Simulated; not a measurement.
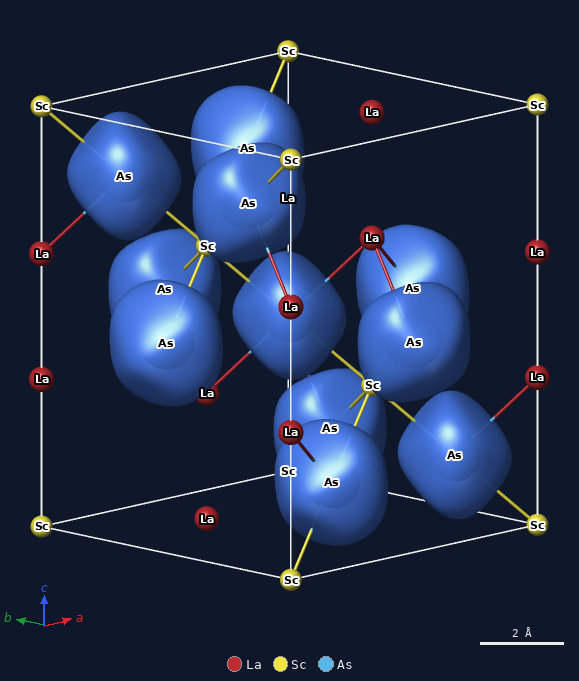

La2ScAs3. Isosurface of the ELF at 0.55 (blue), seen at an oblique angle. Only the valence region is drawn (cores and ρ < 0.01 e/Å³ removed). Sticks mark near contacts.

Space group R-3m; a cell that goes back to a database of computed crystals (as listed there, or changed since), not necessarily the ambient phase; started from the Li2GaCu3-166 prototype, which need not be the ambient phase.

Method: DFT, PBEsol, plane waves, PAW.

The calculation's input:

```
crystal:
  lattice:
    - [2.97841291, 1.7195875, 4.77360235]
    - [-2.97841291, 1.7195875, 4.77360235]
    - [0.0, -3.43917499, 4.77360235]
  atoms:
    - { symbol: La, position: [0.62478392, 0.62478392, 0.62478392] }
    - { symbol: La, position: [0.37521608, 0.37521608, 0.37521608] }
    - { symbol: Sc, position: [0.0, 0.0, 0.0] }
    - { symbol: As, position: [0.0, 0.5, 0.0] }
    - { symbol: As, position: [0.5, 0.0, 0.0] }
    - { symbol: As, position: [0.0, 0.0, 0.5] }
kpoints:
  mp_grid: { grid: [4, 4, 4] }
hamiltonian:
  xc: pbesol
scf:
  occupations: { method: fermi_dirac, width: 0.03 }
relax:
  f_tol: 0.01
  cell: {}
  max_steps: 120
output:
  write_density: true
  write_potential: true
  elf: true
  volumetric_format: npy
```

Launched as:

```sh
dft run input.yaml --threads 2 --pin off --max-ram 2211MiB --backend cpu --events-out ev --progress --plain --runs-dir out
```

Below, planes, directions and counts refer to the conventional cell (a = 6.93 Å, b = 6.93 Å, c = 10.99 Å, α = 90.00°, β = 90.00°, γ = 120.00°).

The fields are those of the run's last geometry, not of the input's.

What do the ELF domains correspond to?

Answer. The surface consists of nine regions wrapped around As (the valence shell of each), counted in one cell of 18 atoms. Regions shared between cells count once. Along the contacts the grid gives the following. Sc–As (2.71 Å): the ELF is about 0.45 at the midpoint. La–As (2.84 Å): the ELF is about 0.35 at the midpoint.

Timing: the PBEsol relaxation behind this (6 atoms in its input) took 66 s of wall time on 2 threads of Arm Neoverse V2, with a peak memory of 0.52 GiB. The host was shared, so the time is rough. The program was a development build.
